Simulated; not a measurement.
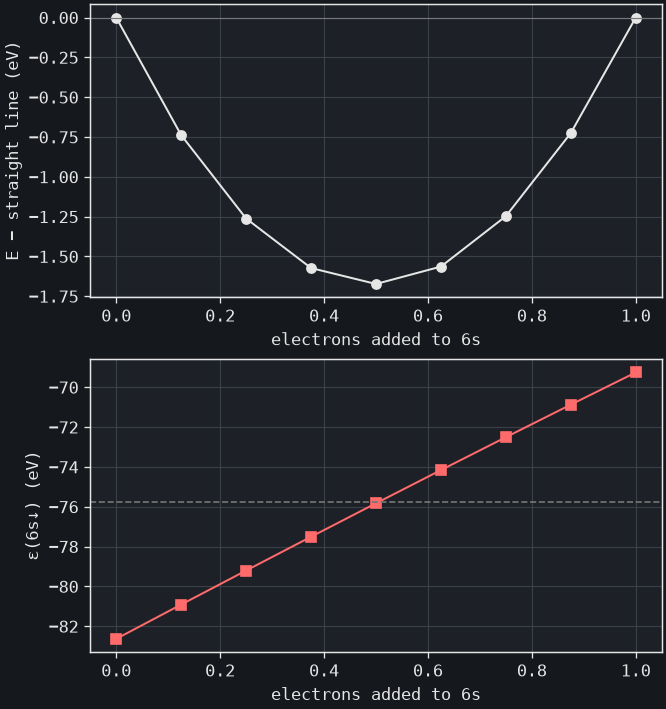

All numbers are computed, not measured: scalar-relativistic Kohn-Sham, PBE, spin-polarised, spherical densities, finite nucleus (the in-house radial solver). The occupation of the 6s shell is varied from Cf³⁺ ([Xe] 4f14 5d10 5f10 6s1 6p6 (high spin)) to Cf²⁺ ([Rn] 5f10 (high spin)), with spherical fractional occupations. The plot shows the total energy less the straight line between the end points, and the eigenvalue of 6s↓ (the dashed line is minus the energy to take the whole electron out).

Is the energy convex or concave in the occupation, and by how much?

Answer. The curve is convex (below the straight line), with the largest deviation among the points computed, −1.67 eV, at 0.5. The end points differ by 75.8 eV, the energy to take the electron out. The eigenvalue, which is the slope of the energy (Janak's theorem), moves from −82.6 eV at 0 to −69.3 eV at 1; for a straight line it would stay constant, and a parabola would sag by an eighth of this change, scaled to a whole electron, 1.67 eV. Convexity is the delocalisation error: fractional charges are too low in energy. The shell lies under occupied ones, so the straight line is a guide here rather than an exact condition.

Time and hardware: 9 timed runs behind this needed 0.25 to 0.27 s of wall time each (median 0.26 s), on one thread (processor not recorded).
